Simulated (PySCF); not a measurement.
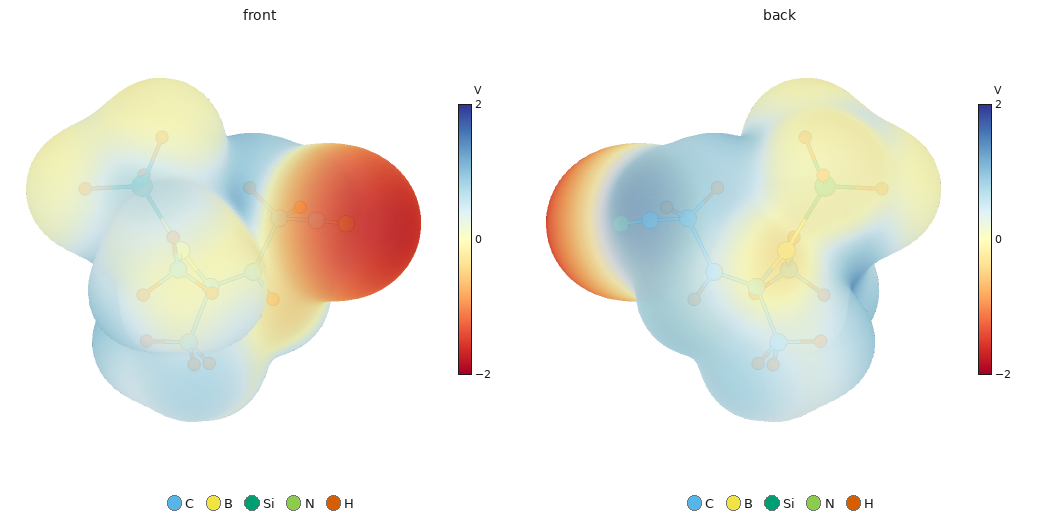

Figure 1: C6H12BNSi (SMILES CB([SiH3])/C(C)=C\CC#N). The molecular electrostatic potential painted on the density surface at 0.001 e/bohr³, seen from the front and from behind; the colour scale runs from red (negative) to blue (positive).

Geometry: GFN2-xTB.

All numbers below come from PySCF 2.14.0, PBE0/pcSseg-1, SCF density, gas phase, non-relativistic.

```xyz
21

C    -1.5803   -0.5377    1.5399
B    -0.8808    0.0197    0.2435
Si   -1.6568    1.5611   -0.7108
C     0.3497   -0.7571   -0.3147
C     0.1044   -2.1916   -0.7122
C     1.5749   -0.2443   -0.4418
C     1.9349    1.1529   -0.0080
C     2.2691    1.1379    1.3944
N     2.5291    1.0852    2.5068
H    -2.1111    0.2198    2.1133
H    -0.9050   -1.0607    2.2153
H    -2.3337   -1.2657    1.2293
H    -3.0614    1.3345   -1.0845
H    -1.6524    2.7986    0.0876
H    -0.9760    1.9159   -1.9682
H     0.9826   -2.6257   -1.1854
H    -0.1453   -2.7824    0.1682
H    -0.7348   -2.2567   -1.4037
H     2.4017   -0.8461   -0.7990
H     2.7959    1.5281   -0.5682
H     1.0866    1.8312   -0.1477
```

**Which sites attract a positive test charge, and which a negative one?**

A positive charge is drawn to the negative regions and a negative charge to the positive ones. The most negative region (about −1.7 V) lies over N9, the most positive (about +1.2 V) over B2. N9 is a likely acceptor of a hydrogen bond.

Run time: the PBE0/pcSseg-1 NMR shielding run behind this (21 atoms in its input) took 63 s on one thread of Arm Neoverse V1, with a peak memory of 1.1 GiB. The host was shared with other jobs.
